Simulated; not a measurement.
The U³³⁺ ion in the configuration [Kr] 4d8 4f13 5f2 (4d3/2: 4, 4d5/2: 4, 4f5/2: 6, 4f7/2: 7, 5f5/2: 2). Theory: Dirac Kohn-Sham, RPBE, spin-unpolarised, spherical densities, finite nucleus (computed with the in-house radial solver).

Wanted: the number of electrons inside radius r (solid) and the radial density 4πr²ρ (dashed).

The count levels off at 59 electrons. Half of them lie within 0.205 bohr, 90 % within 0.462 bohr and 99 % within 0.846 bohr. The radial density has minima at 0.0182, 0.0749 and 0.219 bohr, where the count stands at 2.1, 10.9 and 31.0; these part the shells that the density resolves.

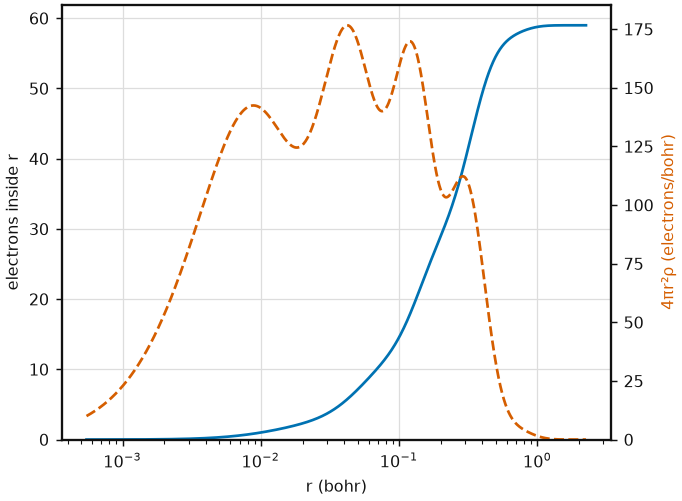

Run time: the run behind this needed 0.15 s (wall time) on one thread (processor not recorded).
